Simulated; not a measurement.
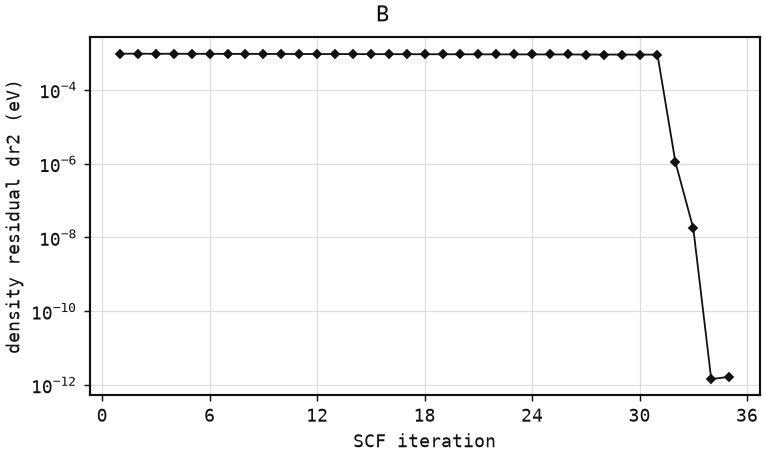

The plot shows the SCF iterations of a calculation: density residual dr2.

B (1 atom in the cell), run with an electronic-structure code.

```
crystal:
  lattice:
    - [-1.1451569643, 1.1451569643, 1.1710193784]
    - [1.1451569643, -1.1451569643, 1.1710193784]
    - [1.1451569643, 1.1451569643, -1.1710193784]
  atoms:
    - { symbol: B, position: [0.0, 0.0, 0.0] }
kpoints:
  mp_grid: { grid: [18, 18, 18] }
scf:
  occupations: { method: fermi_dirac, width: 0.08 }
  mixing: { algorithm: anderson, beta: 0.001, ndim: 1 }
  max_iter: 100
hamiltonian:
  xc: pbe
  pseudopotentials: { kind: all_electron, lapw: { basis_error: 0.00025 } }
output:
  forces: true
  stress: true
  eigenvalues: true
```

Command:
```bash
dft run input.yaml --threads 1 --pin off --max-ram 2048MiB --backend cpu --events-out ev --progress --plain --runs-dir out
```

Was self-consistency reached?

Answer. Converged, in 35 iterations. Up to iteration 31 density mixing fails to converge: the residual only creeps down, by about 0.2 % a step, and is still near 9 × 10⁻⁴. After iteration 31 the program gave up density mixing and went on by direct minimisation of the free energy, which closed the SCF.

What is the residual at the start and at the end?

Answer. It starts near 10⁻³ and ends near 2 × 10⁻¹² eV.

Is anything amiss with this input?

Answer. The input holds an odd setting (mixing far too weak). The SCF closed; whether the result suffers can't be told from this run alone.

The run behind this took 40 s on one thread of Arm Neoverse V1, with a peak memory of 0.34 GiB. The host was shared, and the program was a development build.
